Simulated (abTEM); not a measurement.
# Simulated microscope pictures of BaSn₂ along [210]

BaSn₂ (space group P3̄m1, No. 164); a = 4.780 Å and c = 5.523 Å. Multislice simulation (abTEM) with 200 keV electrons focused to a probe of 18 mrad half-angle, through 33 Å of crystal along [210], averaged over 2 snapshots of vibrating atoms. The potential is that of free atoms plus the change by bonding from a PBE density from GPAW (a 450 eV cutoff and 6 × 6 × 4 k-points). The annular bright-field detector collects from 9 to 18 mrad. Columns that are equal by symmetry are averaged. Symbols in the lower left quarter mark the atom columns.

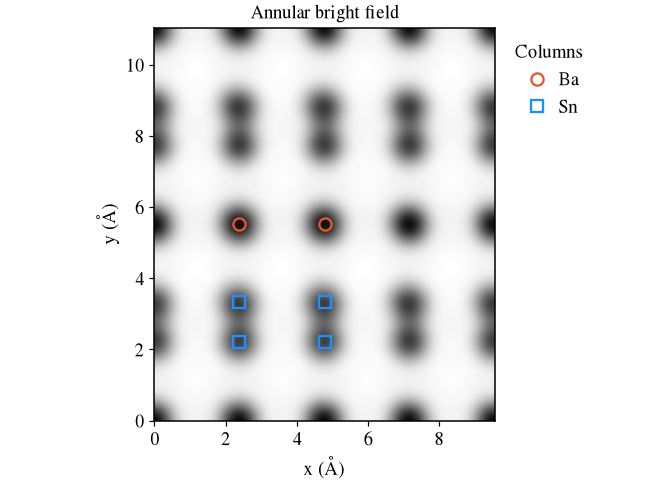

In the annular bright field atoms are dark: the Ba column lies about 37 % under the open gap and Sn about 29 %. Some neighbouring columns of the same kind lie only 1.12 Å apart and run together in the picture.

Measured cost: 13 s on 1 thread of Arm Neoverse V1, shared host (abTEM, STEM image, BaSn2).
